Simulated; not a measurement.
# A correction line for MP2/def2-TZVPP: vertical ionisation energy

The vertical ionisation energy (cation less neutral) in eV of 7 molecular compounds of Sn: x at MP2/def2-TZVPP, y at CCSD(T)/def2-TZVPP. Shapes, held fixed at every level: PBE0-D4/def2-TZVP. Flexible molecules stand in one conformer, not always the lowest. Programs: an electronic-structure code.

| molecule | x (eV) | y (eV) |
| --- | --- | --- |
| Sn(SiH3)4 | 9.34 | 9.30 |
| C2H6Cl2S2Sn (SMILES C[S][Sn]([Cl])([Cl])[S]C) | 9.53 | 9.39 |
| Sn(NH2)4 | 9.58 | 9.18 |
| SnH3(NH2) | 9.77 | ? |
| C2H6F3NSn (SMILES C[N](C)[Sn]([F])([F])[F]) | 9.81 | 9.55 |
| SnH2(SH)F | 10.23 | 10.15 |
| C3H10O4Sn (SMILES C[O][Sn]([OH])([O]C)[O]C) | 10.79 | 10.33 |

Question: Fit y = c + s·x to the known rows and predict y for SnH3(NH2).

Answer: 
1. Means of the 6 rows: x = 9.8800, y = 9.650.
2. Σ(Δx)² = 1.4596, Σ(Δx·Δy) = 1.2218, so the slope is 1.2218/1.4596 = 0.83708.
3. Intercept: 9.650 − (0.83708) × 9.8800 = 1.380. The largest residual of the fit is 0.22.
4. SnH3(NH2): 1.380 + 0.83708 × 9.77 = 9.56 eV.

CCSD(T)/def2-TZVPP gives 9.55 eV, so the prediction is off by +0.01 eV, within the largest residual. Uncorrected, MP2/def2-TZVPP misses it by +0.22 eV, and the other rows by 0.23 on average. The line removes about 100 % of this miss. Left out in turn, the other rows are missed by 0.19 eV on average, hardly better than no correction. Cations run unrestricted. For atoms past krypton def2 sets carry core potentials with scalar relativity. Outer-core shells of Sn are correlated, in sets that cover them unevenly.

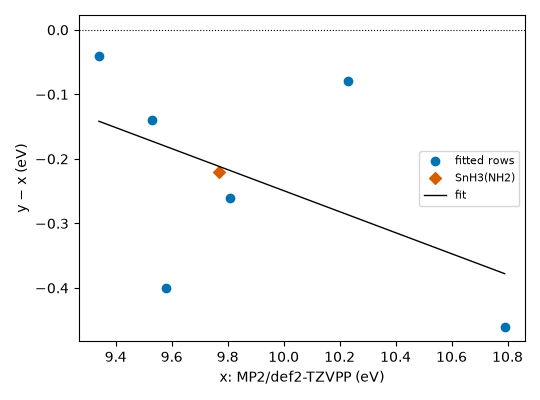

The correction y − x against x, with the fitted line and the withheld molecule.

Cost: 7 timed runs behind this (CCSD(T)/def2-TZVPP single point; inputs of 6 to 18 atoms) took 2.2 to 34 s of wall time each (median 23 s), on 2 to 4 threads of AMD EPYC 7R13 (where recorded), plus one NVIDIA H100 GPU for 6 of the runs. Launch command of the longest: `dft run in.yaml --threads 4 --pin off --events-out ev --progress --plain --max-ram 41984MiB --backend cuda --devices 0, --max-vram 37GiB`. Some hosts and some GPUs were shared with other jobs. The program was a development build.
